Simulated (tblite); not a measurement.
**C3H6F2O (SMILES CC(O)(F)CF): GFN2-xTB**

What is the electronic atomisation energy of C3H6F2O at GFN2-xTB? 

Program for the calculation: tblite 0.8.0.

14 further runs of the same task are left out: 14 set aside as unsound or not needed.

### Step 1. Starting point

C3H6F2O has 12 atoms, charge 0, and is taken as a singlet. As SMILES, `CC(O)(F)CF`. The shape was relaxed beforehand at GFN2-xTB. This is one conformer, not always the lowest.

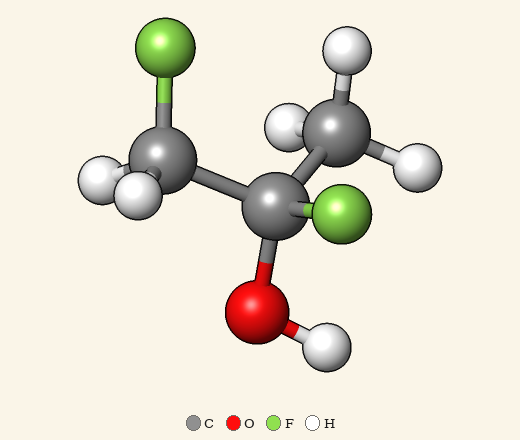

The structure, seen from a chosen angle (carbon grey, oxygen red, fluorine green, hydrogen white).

### Step 2. The harmonic vibrations at GFN2-xTB

Contents of geom.xyz:

```xyz
12

C     -1.225462     0.420621    -0.224528
C      0.191426    -0.120710    -0.361358
O      0.249386    -1.459973    -0.681584
F      0.810245     0.586423    -1.396311
C      1.031273     0.055424     0.910316
F      0.775580     1.248763     1.522181
H     -1.748194    -0.133300     0.549875
H     -1.189051     1.472678     0.043140
H     -1.752355     0.312593    -1.170316
H     -0.201141    -1.611404    -1.522884
H      0.781597    -0.744008     1.612521
H      2.094596     0.027792     0.658047
```

Contents of xtb_job.py:

```python
"""GFN2-xTB harmonic vibrations"""
import json
import numpy as np
from tblite.interface import Calculator
from tblite.interface import symbols_to_numbers
from ase.data import atomic_masses

symbols = list(map(str, np.loadtxt("geom.xyz", skiprows=2, usecols=0, dtype=str, ndmin=1)))
numbers = np.array(symbols_to_numbers(symbols))
positions = np.loadtxt("geom.xyz", skiprows=2, usecols=(1, 2, 3), ndmin=2) / 0.529177210903

tb = Calculator("GFN2-xTB", numbers, positions, charge=0, uhf=0)
tb.set("verbosity", 0)
tb.set("accuracy", 0.01)
res = tb.singlepoint()
h = 0.005  # bohr
n = positions.size
H, D = np.zeros((n, n)), np.zeros((n, 3))
for a in range(n):
    g, d = [], []
    for sign in (1, -1):
        x = positions.ravel().copy()
        x[a] += sign * h
        tb.update(x.reshape(-1, 3))
        y = tb.singlepoint()
        g.append(y.get('gradient').ravel())
        d.append(y.get('dipole'))
    H[a], D[a] = (g[0] - g[1]) / (2 * h), (d[0] - d[1]) / (2 * h)
mass = np.repeat(atomic_masses[numbers], 3)
H = (H + H.T) / 2 / np.sqrt(np.outer(mass, mass))
# project out translations and rotations
com = positions - atomic_masses[numbers] @ positions / atomic_masses[numbers].sum()
T = [np.tile(v, len(numbers)) for v in np.eye(3)] + [np.cross(com, v).ravel() for v in np.eye(3)]
U, sv, _ = np.linalg.svd((np.array(T) * np.sqrt(mass)).T)
Q = U[:, (sv > 1e-3 * sv.max()).sum():]
w, V = np.linalg.eigh(Q.T @ H @ Q)
freq = np.sign(w) * np.sqrt(np.abs(w)) * 5140.487
inten = (((Q @ V).T / np.sqrt(mass)) @ D) ** 2
inten = inten.sum(axis=1) * 974.88
print(f"E = {res.get('energy'):.8f} Eh, max gradient {np.abs(res.get('gradient')).max():.2e} Eh/bohr")
print("mode   frequency/cm^-1   IR/(km/mol)")
for i, (v, s) in enumerate(zip(freq, inten), 1):
    print(f"{i:4d} {v:14.2f} {s:14.3f}")
zpe = freq[freq > 0].sum() / 2 / 219474.63
print(f"imaginary modes: {(freq < -10).sum()}, zero-point energy {zpe:.6f} Eh = {zpe * 27.211386:.4f} eV")
out = {k: np.asarray(res.get(k)).tolist() for k in ("energy", "gradient", "charges", "dipole", "orbital-energies", "orbital-occupations")}
out.update(symbols=symbols, positions=(positions * 0.529177210903).tolist(), frequencies=freq.tolist(), intensities=inten.tolist(), zpe=zpe)
json.dump(out, open("results.json", "w"))
```

The run is started by

```bash
$ python xtb_job.py
```

Log:

```text
E = -23.01972243 Eh, max gradient 1.97e-05 Eh/bohr
mode   frequency/cm^-1   IR/(km/mol)
   1          65.93          6.785
   2         179.38          0.150
   3         229.40          4.865
   4         308.22         28.506
   5         344.59        100.720
   6         360.17         39.786
   7         432.19          9.948
   8         485.41         50.650
   9         555.64         22.645
  10         775.05         41.148
  11         861.29         47.367
  12         937.13          9.615
  13         991.08          8.645
  14        1062.34        127.521
  15        1104.54         22.510
  16        1112.68         63.800
  17        1183.99        146.995
  18        1213.68         60.500
  19        1302.03        115.097
  20        1319.22         13.903
  21        1389.64         22.304
  22        1420.76          3.355
  23        1460.55          3.644
  24        1471.46          7.019
  25        2977.93         14.422
  26        2979.33         10.647
  27        3036.22         16.814
  28        3057.41          9.870
  29        3062.35          4.278
  30        3509.21         24.019
imaginary modes: 0, zero-point energy 0.089279 Eh = 2.4294 eV
```

It took 1.6 s on 1 thread of Intel Xeon at 2.50GHz (Skylake/Cascade Lake), shared host.

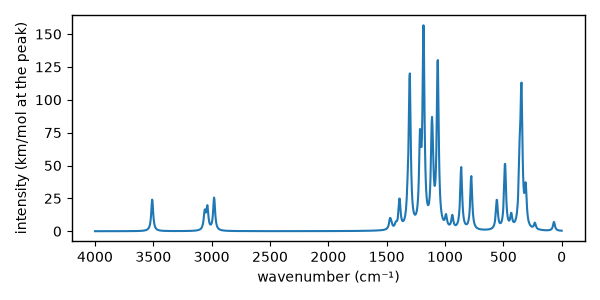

Harmonic infrared spectrum, unscaled, lines broadened by 10 cm⁻¹.

### Step 3. The C atom: a single-point energy at GFN2-xTB

Contents of geom.xyz:

```xyz
1

C      0.000000     0.000000     0.000000
```

Contents of calc.py:

```python
"""GFN2-xTB single point"""
import json
import numpy as np
from tblite.interface import Calculator
from tblite.interface import symbols_to_numbers

symbols = list(map(str, np.loadtxt("geom.xyz", skiprows=2, usecols=0, dtype=str, ndmin=1)))
numbers = np.array(symbols_to_numbers(symbols))
positions = np.loadtxt("geom.xyz", skiprows=2, usecols=(1, 2, 3), ndmin=2) / 0.52917721

calculator = Calculator("GFN2-xTB", numbers, positions, charge=0, uhf=2)
calculator.set("accuracy", 0.1)
calculator.add("spin-polarization", 1.0)
res = calculator.singlepoint()

print(f"E(total): {res.get('energy') * 627.5095:.8f} kcal/mol")
eps = np.atleast_2d(res.get("orbital-energies")) * 27.211386
occ = np.atleast_2d(res.get("orbital-occupations"))
filled = occ.sum(axis=0) if eps.shape[0] == 1 else occ[0]
homo = np.nonzero(filled > 0.5)[0].max()
print(f"HOMO {eps[0, homo]:.4f} eV")
if homo + 1 < eps.shape[1]:
    print(f"LUMO {eps[0, homo + 1]:.4f} eV, gap {eps[0, homo + 1] - eps[0, homo]:.4f} eV")
mu = res.get("dipole") * 2.541746
print(f"dipole: {np.linalg.norm(mu):.4f} D, components " + " ".join(f"{c:.4f}" for c in mu))
q = res.get("charges")
print("Charges:", " ".join(f"{s}{i + 1}={c:+.4f}" for i, (s, c) in enumerate(zip(symbols, q))))
out = {k: np.asarray(res.get(k)).tolist() for k in ("energy", "gradient", "charges", "dipole", "orbital-energies", "orbital-occupations")}
out.update(symbols=symbols, positions=(positions * 0.529177210903).tolist())
json.dump(out, open("results.json", "w"))
```

Run the same way, it converges to -1.83865 Eh (log not shown).

### Step 4. The F atom: a single-point energy at GFN2-xTB

Contents of job.py:

```python
import json
import numpy as np
from tblite.interface import Calculator

symbols = ["F"]
numbers = np.array([9])
positions = np.array([  # bohr
    [0.000000, 0.000000, 0.000000],
])

tb = Calculator("GFN2-xTB", numbers, positions, charge=0, uhf=1)
tb.set("verbosity", 0)
tb.set("accuracy", 0.1)
tb.add("spin-polarization", 1.0)
res = tb.singlepoint()

print(f"Total energy: {res.get('energy') * 2625.4996:.8f} kJ/mol")
eps = np.atleast_2d(res.get("orbital-energies")) * 27.211386
occ = np.atleast_2d(res.get("orbital-occupations"))
filled = occ.sum(axis=0) if eps.shape[0] == 1 else occ[0]
homo = np.nonzero(filled > 0.5)[0].max()
print("  MO   occupation   energy/eV")
for i in range(max(0, homo - 4), min(eps.shape[1], homo + 5)):
    print(f"{i + 1:4d} {filled[i]:10.4f} {eps[0, i]:12.4f}")
mu = res.get("dipole") * 2.541746
print(f"|mu|: {np.linalg.norm(mu):.4f} D, components " + " ".join(f"{c:.4f}" for c in mu))
q = res.get("charges")
print("Charges:", " ".join(f"{s}{i + 1}={c:+.4f}" for i, (s, c) in enumerate(zip(symbols, q))))
out = {k: np.asarray(res.get(k)).tolist() for k in ("energy", "gradient", "charges", "dipole", "orbital-energies", "orbital-occupations")}
out.update(symbols=symbols, positions=(positions * 0.529177210903).tolist())
json.dump(out, open("results.json", "w"))
```

Run the same way, it converges to -4.63430 Eh (log not shown).

### Step 5. The H atom: the energy at GFN2-xTB

Contents of job.py:

```python
import json
import numpy as np
from ase import Atoms
from tblite.ase import TBLite
from ase.units import Hartree
from ase.units import Debye

molecule = Atoms(
    symbols=["H"],
    positions=[
        [0.000000, 0.000000, 0.000000],
    ],
)
start = molecule.get_positions()

molecule.calc = TBLite(
    method="GFN2-xTB",
    multiplicity=2,
    accuracy=0.1,
    spin_polarization=1.0,
)
print(f"E: {molecule.get_potential_energy() / Hartree:.6f} Eh")
print(f"Dipole: {np.linalg.norm(molecule.get_dipole_moment()) / Debye:.4f} D")
print("Charges:", np.round(molecule.get_charges(), 4))
json.dump(dict(energy=molecule.get_potential_energy(), forces=molecule.get_forces().tolist(), dipole=molecule.get_dipole_moment().tolist(), charges=molecule.get_charges().tolist(),
               symbols=molecule.get_chemical_symbols(), start=start.tolist(), final=molecule.positions.tolist()), open("results.json", "w"))
```

Run the same way, it converges to -0.42930 Eh (log not shown).

### Step 6. The O atom: a single-point energy at GFN2-xTB

Contents of input.xyz:

```xyz
1

O      0.000000     0.000000     0.000000
```

Contents of xtb_job.py:

```python
"""GFN2-xTB single point with ASE"""
import json
import numpy as np
from ase.io import read
from tblite.ase import TBLite
from ase.units import Debye

system = read("input.xyz")
start = system.get_positions()

system.calc = TBLite(
    method="GFN2-xTB",
    multiplicity=3,
    accuracy=0.1,
    spin_polarization=1.0,
)
print(f"E: {system.get_potential_energy():.6f} eV")
print(f"Dipole: {np.linalg.norm(system.get_dipole_moment()) / Debye:.4f} D")
for a, q in zip(system, system.get_charges()):
    print(f"{a.symbol}{a.index + 1} {q:+.4f}")
json.dump(dict(energy=system.get_potential_energy(), forces=system.get_forces().tolist(), dipole=system.get_dipole_moment().tolist(), charges=system.get_charges().tolist(),
               symbols=system.get_chemical_symbols(), start=start.tolist(), final=system.positions.tolist()), open("results.json", "w"))
```

Run the same way, it converges to -3.82331 Eh (log not shown).

### Step 7. Outcome

Level: GFN2-xTB.

| quantity | value |
| --- | --- |
| molecule: total energy | -23.01972 Eh |
| molecule: dipole moment | 2.72 D |
| molecule: HOMO energy | -12.24 eV |
| molecule: LUMO energy | -0.26 eV |
| molecule: HOMO–LUMO gap | 11.99 eV |
| molecule: largest force on an atom | 0.001 eV/Å |
| molecule: lowest harmonic wavenumber | 66 cm⁻¹ |
| molecule: highest harmonic wavenumber | 3509 cm⁻¹ |
| molecule: zero-point energy | 234.4 kJ/mol |
| C atom: total energy | -1.83865 Eh |
| C atom: dipole moment | 0.00 D |
| C atom: HOMO energy (as the program lists it) | -14.11 eV |
| C atom: largest force on an atom | 0.000 eV/Å |
| F atom: total energy | -4.63430 Eh |
| F atom: dipole moment | 0.00 D |
| F atom: HOMO energy (as the program lists it) | -16.56 eV |
| F atom: largest force on an atom | 0.000 eV/Å |
| H atom: total energy | -0.42930 Eh |
| H atom: dipole moment | 0.00 D |
| H atom: largest force on an atom | 0.000 eV/Å |
| O atom: total energy | -3.82331 Eh |
| O atom: dipole moment | 0.00 D |
| O atom: largest force on an atom | 0.000 eV/Å |
| electronic atomisation energy | 49.963 eV |

**Reading.** Taking the molecule apart into free atoms costs 49.96 eV (1152 kcal/mol), before zero-point energy and without spin-orbit coupling. Tight-binding and semi-empirical models aren't fitted to free atoms, so this value can be far from the true one. All 30 modes (molecule) are real, so the shape is a minimum at this level.
